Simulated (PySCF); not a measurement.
**C$_{3}$H$_{3}$FO$_{4}$Si: density, localisation and related maps**

```xyz
12

C    -1.9468   -0.1711   -0.6288
Si   -0.4837   -0.3634    0.5234
F    -0.7944   -1.1248    1.8920
O     0.2975    1.0414    0.9079
C     1.5900    1.0507    0.5414
O     2.3297    1.9633    0.7085
C     1.9390   -0.2978   -0.1285
O     2.9962   -0.6092   -0.5684
O     0.8473   -1.0802   -0.1448
H    -2.7415    0.3836   -0.1401
H    -2.3441   -1.1446   -0.8983
H    -1.6881    0.3514   -1.5461
```

Geometry: GFN2-xTB.

Theory: PySCF, CAM-B3LYP/def2-SVPD, SCF density, gas phase.

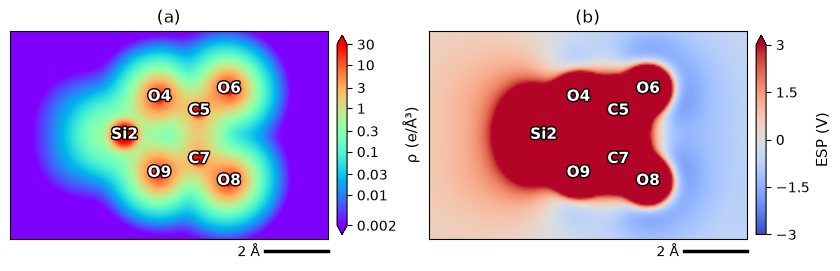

Figure 1. (a) electron density; (b) molecular electrostatic potential on the plane of atoms Si2, O4 and C5.

Interpret the plot.

- The section cuts through Si, O and C sites.
- C–O (1.19 Å): the density is about 3.5 e/Å³ at the midpoint.
- C–C (1.55 Å): ρ at the midpoint is about 1.7 e/Å³.
- Si–O (1.65 Å): ρ is about 1.1 e/Å³ halfway.
- C–O (1.34 Å): the density is about 2.4 e/Å³ at the midpoint.
- In this plane, outside the dense part of the molecule, the potential is most negative (−1.7 V) near O6 and O8.

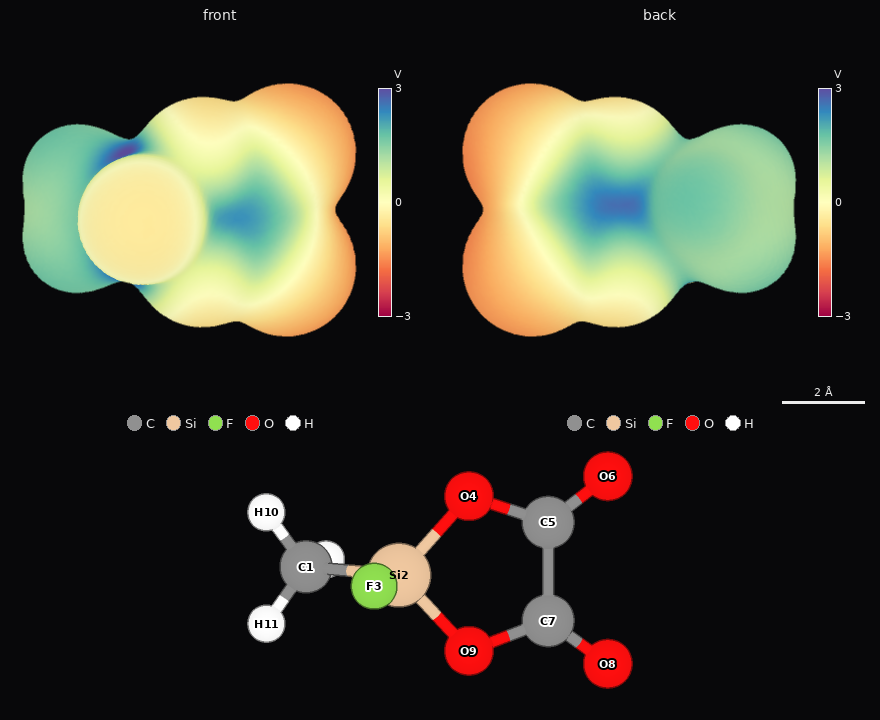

Figure 2. The molecular electrostatic potential painted on the density surface at 0.002 e/bohr³, seen from the front and from behind; the colour scale runs from red (negative) to blue (positive). The bare structure is drawn below in the same view.

Which sites attract a positive test charge, and which a negative one?

A positive charge is drawn to the negative regions and a negative charge to the positive ones. The most negative region (about −1.5 V, or −35 kcal/mol for a unit charge) lies over O6 and O8, the most positive (about +2.9 V, or +67 kcal/mol for a unit charge) over Si2.

What dipole moment does the calculation give?

Its dipole moment is 5.78 D.

The TDDFT CAM-B3LYP/def2-SVPD run behind this (12 atoms in its input) needed 62 s (wall time) on one thread of Arm Neoverse V1, with a peak memory of 1 GiB. The host was shared, so the time is rough.
